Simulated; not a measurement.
## Single-point calculation, with input and output: AlH2Br

System: AlH2Br.
Method: r2SCAN50/def2-TZVP, RKS, dispersion D3(BJ)-ATM.

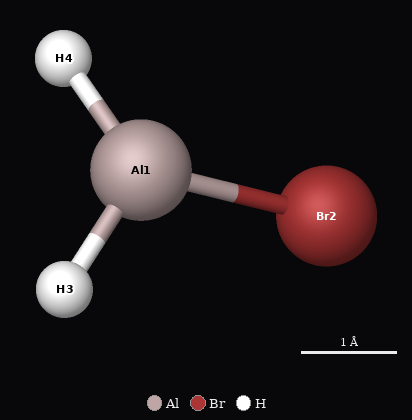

**Figure 1.** The input geometry (ball-and-stick view, seen at a tilt; atoms are numbered from 1 in the order of the input). Sticks mark near contacts. Bond lengths as drawn: Al–Br 2.27 Å and Al–H 1.57 Å.

**Input file**
```yaml
crystal:
  periodic: [false, false, false]
  atoms:
    - symbol: Al
      position_ang: [0.684640, -0.383160, -0.745870]
    - symbol: Br
      position_ang: [-0.825310, -0.714970, -2.402290]
    - symbol: H
      position_ang: [1.692520, 0.792680, -1.009340]
    - symbol: H
      position_ang: [1.260790, -1.700490, -0.109680]
basis:
  gaussian:
    orbitals: def2-TZVP
    ghost_atoms: [{symbol: Al, position_ang: [-0.686680, 0.540550, 1.199500]}, {symbol: I, position_ang: [-2.125960, 1.465380, 3.067690]}]
total_charge: 0
hamiltonian:
  xc: {name: r2SCAN50}
  dispersion: d3bjatm
```

Hardware: 1 thread of Intel Xeon @ 2.70GHz, 189 GiB of memory available, shared host.

Run as:
```bash
dft run molecule.yaml --threads 1 --pin off --max-ram 2610MiB --events-out events.jsonl --progress --plain --runs-dir runs
```

**The program's output**
```
Functional definition: r2SCAN50
  name "r2SCAN50"
  parameter a = 0.5
  parameter k0 = 0.174
  parameter k1 = 0.065
  parameter a1 = 4.9479
  exchange = (1 - a)*r2scan_x(k0 = k0, k1 = k1, a1 = a1) + a*exact_x
  correlation = r2scan_c
1376 factors; their error is unknown
mean field evaluation 1: about -76674.4078 eV, gradient 1.0e1 eV
mean field evaluation 2: about -76674.6739 eV, gradient 6.7e0 eV
mean field evaluation 4: about -76674.7671 eV, gradient 2.2e-1 eV
mean field evaluation 8: about -76675.6840 eV, gradient 7.4e-1 eV
mean field evaluation 16: about -76675.6844 eV, gradient 2.7e-5 eV
mean field -76675.68444733 eV, -2817.7794307938 hartree, gradient 2.7e-5 eV, S^2 0.000000; 0 other end points of the search recorded, 0 dependent functions left out
reference -76675.68445445 eV, -2817.7794310554 hartree; 25, 25 occupied and 159, 159 virtual orbitals, 1376 factors
Total energy: -76675.70650419 eV, -2817.7802413686 hartree
```

**Results in brief**

```csv
quantity,value
outcome,converged
total energy,−2817.780241 hartree
SCF energy,−2817.779431 hartree
dispersion energy,−0.000810 hartree
basis functions,184
SCF solution under orbital rotations,stable
wall time,9 s
peak memory,0.36 GiB
```
